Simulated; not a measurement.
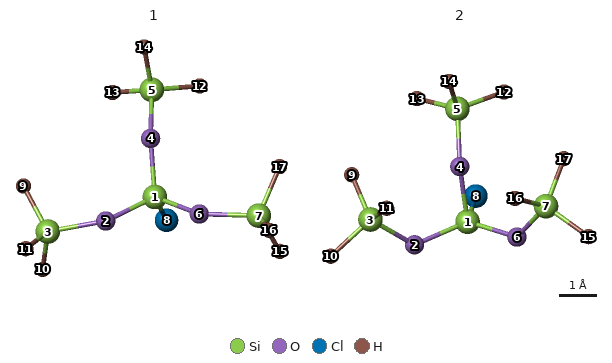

Two geometries of Si4H9O3Cl, drawn at one scale. One is the start of a relaxation, the other its converged end. The picture is a ball-and-stick view, seen from a free direction.

Theory: RKS PBE0-D4/def2-TZVP. (force threshold 0.005 eV/Å; at most 200 steps)

Which one is relaxed?

Answer. Structure 1 is the relaxed one. The largest moves after the best rigid fit, 1.89 Å, are those of H11 and H16. By element the largest moves are H 1.89 Å, O 1.24 Å, Cl 1.19 Å, Si 1.17 Å. Near-neighbour distances that change, for instance: Si1–O4 1.682 → 1.610 Å, Si1–Cl8 2.109 → 2.050 Å, Si1–O2 1.648 → 1.604 Å, O2–Si3 1.650 → 1.642 Å. Among the angles between lasting bonds that change: Si1–O6–Si7 128.9° → 145.7°, O2–Si1–O4 97.1° → 110.7°, O4–Si1–Cl8 95.8° → 108.2°. Among other motions, groups turn about O2–Si3 by about 105°, O6–Si7 by about 105°. After 53 geometry steps the energy has fallen by 24.5 kcal/mol. The largest force component goes from 3.5 to 0.004 eV/Å. The run took about 100 s of wall time on a shared GPU.

Hardware: one NVIDIA H100 GPU, with 4 threads of AMD EPYC 7R13. The host and GPU were shared with other jobs. The program was a development build.
